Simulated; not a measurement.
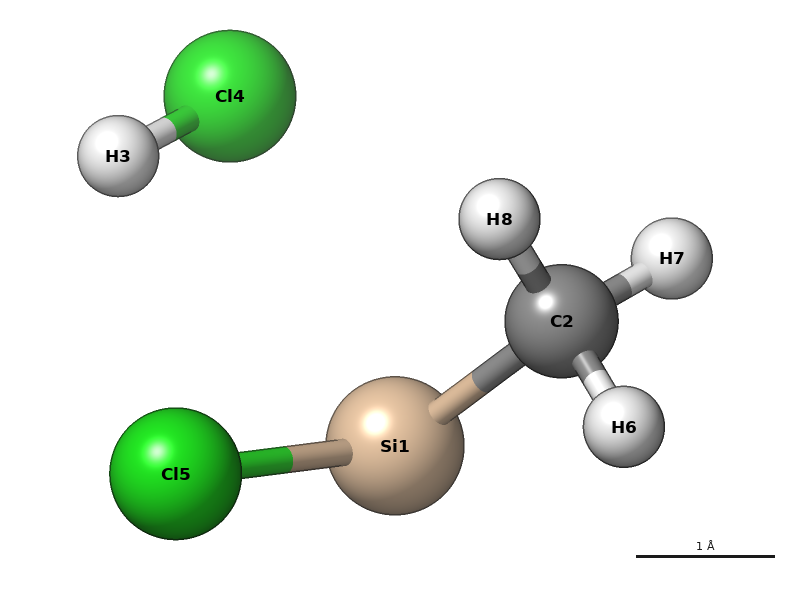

The computed structure is the end point of a PBE0-D4/def2-TZVP optimisation.

Which atoms are bonded, and how long are the bonds?

```json
{"bond": "Si1–C2", "length (Å)": "1.891"}
{"bond": "Si1–Cl5", "length (Å)": "2.135"}
{"bond": "C2–H6", "length (Å)": "1.099"}
{"bond": "C2–H7", "length (Å)": "1.094"}
{"bond": "C2–H8", "length (Å)": "1.091"}
{"bond": "H3–Cl4", "length (Å)": "1.287"}
```

Run time: the PBE0-D4/def2-TZVP run behind this (8 atoms in its input) needed 57 s on 4 threads (processor not recorded). The program was a development build.
